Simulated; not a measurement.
System: a slab cut from AcS (slab content Ac₄S₄), space group Fm-3m (No. 225) (cell built by us, not taken from a database).

Structure:
```
CELL_PARAMETERS angstrom
0.00000 3.04536 3.04536
3.04536 0.00000 3.04536
3.04536 3.04536 0.00000
ATOMIC_POSITIONS crystal
Ac 0.50000 0.50000 0.50000
S 0.00000 0.00000 0.00000
```

How it was computed, with an electronic-structure code: spacing and rumpling of the atomic planes of a slab cut from the relaxed bulk cell along the Miller plane (conventional indices), bottom to top, after all atoms relax, plane waves with PAW datasets, Γ-centred k mesh. Level: PBE, no spin polarisation.

- space group in which the indices count: 225
- Miller index h: 1
- Miller index k: 0
- Miller index l: 0
- top plane: AcS
- bottom plane: AcS
- planes: 4
- surface cell: (1, 1)
- slab thickness as cut: 9.14 Å
- vacuum: 15 Å
- surface area: 18.55 Å²
- surface a: 4.307 Å
- surface b: 4.307 Å
- surface angle: 90 °
- slab atoms: 8
- wave cutoff: 600 eV
- k mesh: 8×8×1
- occupations: Gaussian
- smearing width: 0.1 eV
- boundary: dipole corrected

What does the calculation give for the spacing change of each pair of planes? The cases: 1–2; 2–3; 3–4.

1–2 gives −0.022 Å, 3–4 −0.022 Å and 2–3 −0.015 Å. The spacing to next, in Å, is 3.023 for 1–2, 3.030 for 2–3 and 3.023 for 3–4.

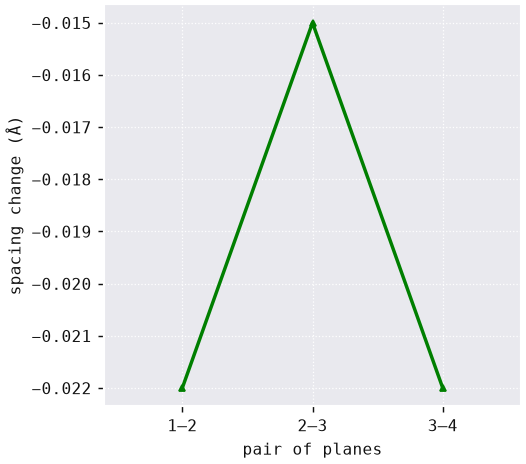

Caveats: electrons spill into the vacuum; f shell without a Hubbard U; k mesh lowers the symmetry in the bulk run; no spin polarisation, a magnetic state may lie lower; no spin-orbit coupling, which matters for these elements; xc potential rough in thin density.

Wall-clock times: PBE single point (3 runs, 2 to 8 atoms), 10 s to 2.1 min each; PBE relaxation (8 atoms), 7 min. They ran on 2 threads of Arm Neoverse N1. Launch command: `dft run input.yaml --threads 2 --pin off --max-ram 5632MiB --backend cpu --events-out ev --progress --plain --runs-dir out`. This isn't a like-for-like benchmark. The hosts were shared with other jobs. The program was a development build.
